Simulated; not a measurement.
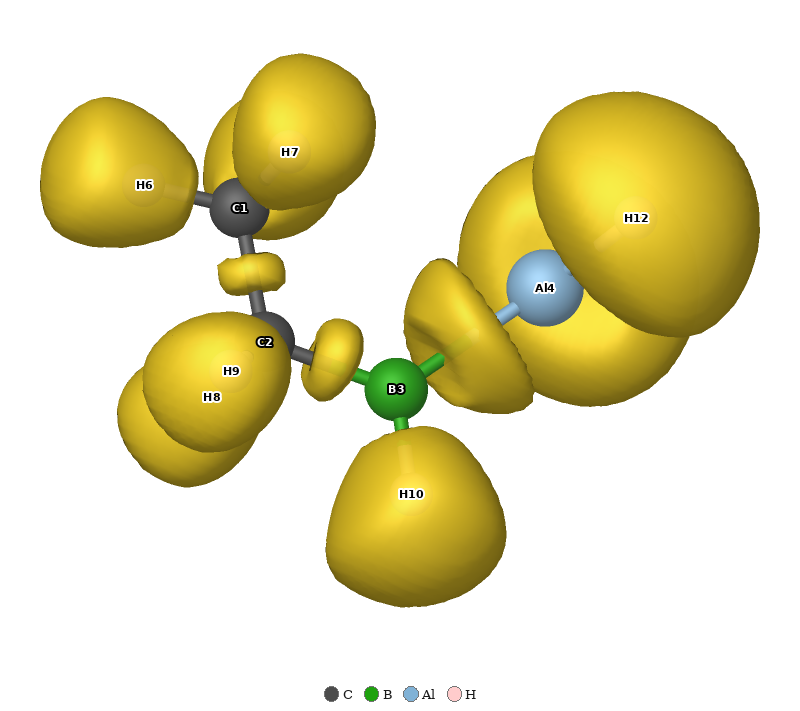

Figure 1: C2H8AlB (SMILES CC[BH][AlH2]). Isosurface of the electron localisation function at 0.85 (yellow), seen at a tilt. Core shells and regions of very low density are left out.

Geometry: PBE0-D4/def2-TZVP.

Computed with RKS PBE0-D4/def2-TZVPP.

The calculation's input:

```
crystal:
  periodic: [false, false, false]
  atoms:
    - {symbol: C, position_ang: [-0.617044, 1.363287, -0.364938]}
    - {symbol: C, position_ang: [0.019968, 0.750962, 0.875019]}
    - {symbol: B, position_ang: [0.608855, -0.689123, 0.784640]}
    - {symbol: Al, position_ang: [0.432920, -2.004178, -0.882427]}
    - {symbol: H, position_ang: [-1.424137, 0.729499, -0.745906]}
    - {symbol: H, position_ang: [-1.044559, 2.350937, -0.173249]}
    - {symbol: H, position_ang: [0.117239, 1.477736, -1.167436]}
    - {symbol: H, position_ang: [-0.720742, 0.674587, 1.691831]}
    - {symbol: H, position_ang: [0.778738, 1.421309, 1.303867]}
    - {symbol: H, position_ang: [1.183021, -1.070163, 1.775232]}
    - {symbol: H, position_ang: [-0.814180, -2.987256, -1.048214]}
    - {symbol: H, position_ang: [1.556920, -2.072899, -2.014221]}
basis:
  gaussian: {orbitals: def2-TZVPP}
hamiltonian: {xc: pbe0, dispersion: d4}
output: {orbitals: {seedname: orbitals}}
```

Launched as:

```sh
dft run in.yaml --threads 2 --pin off --events-out ev --progress --plain --max-ram 4352MiB
```

> Where are the electrons localised?

At this value the surface marks out one region between bonded Al–B atoms (shared pairs), one region between bonded B–C atoms (shared pairs), one region between bonded C–C atoms (shared pairs) and eight regions around hydrogen nuclei.

Values along some short contacts:
C–C (1.52 Å): the ELF peaks at about 0.95 between the atoms, as expected for localised, covalent bonding. C–B (1.56 Å): the ELF peaks at about 1 between the atoms, as expected for a covalent bond.

Run time: the PBE0-D4/def2-TZVPP single point behind this (12 atoms in its input) took 4.1 s (wall time) on 2 threads of Arm Neoverse V1. The host was shared with other jobs. The program was a development build.
